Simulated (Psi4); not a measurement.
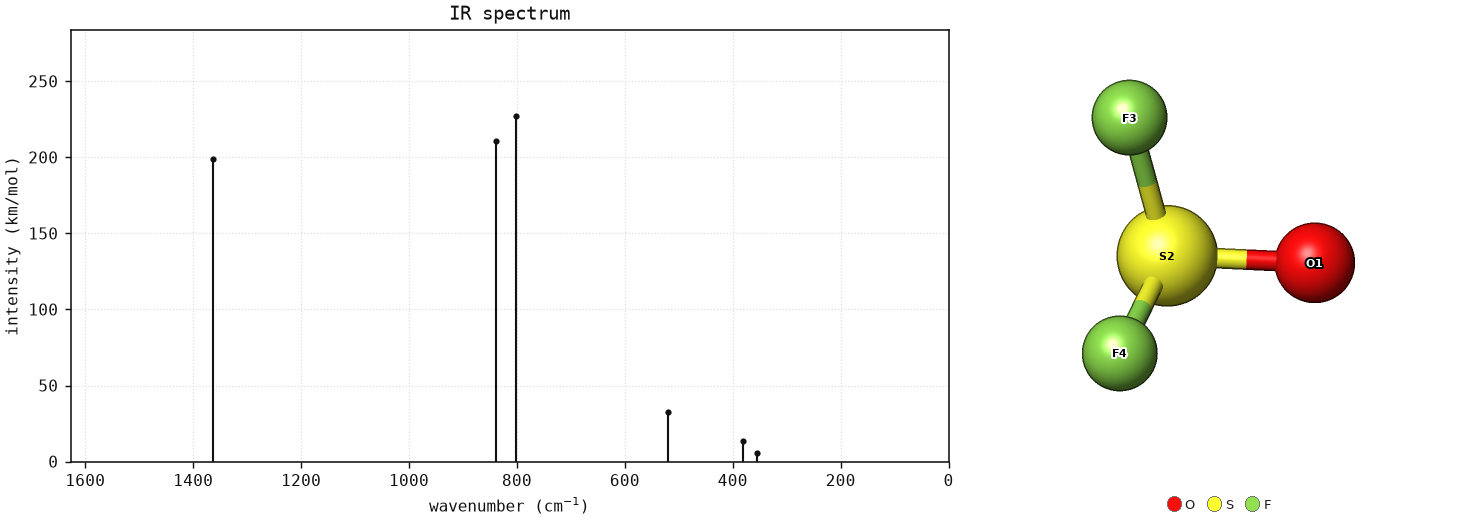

Infrared spectrum of SOF₂, SMILES O=S(F)F. Unscaled harmonic wavenumbers and double-harmonic intensities, M06-2X/6-31+G(d) with Psi4 1.11, at a geometry relaxed at this level, isolated molecule.

Which lines are the most intense?

801.3 cm⁻¹ (226.9 km/mol), 839.3 cm⁻¹ (210.5 km/mol) and 1362.7 cm⁻¹ (199.0 km/mol).

List the modes.

| cm⁻¹ | km/mol |
| --- | --- |
| 355.9 | 5.8 |
| 381.9 | 13.5 |
| 519.3 | 32.5 |
| 801.3 | 226.9 |
| 839.3 | 210.5 |
| 1362.7 | 199.0 |

Note: double-zeta basis.

The Psi4 run behind this (4 atoms in its input) took 3 min on one thread of Intel Xeon Platinum 8259CL (Skylake/Cascade Lake). Launch command: `psi4 -n 1 f2os.inp f2os.out`. The host was shared with other jobs, which can slow a run.
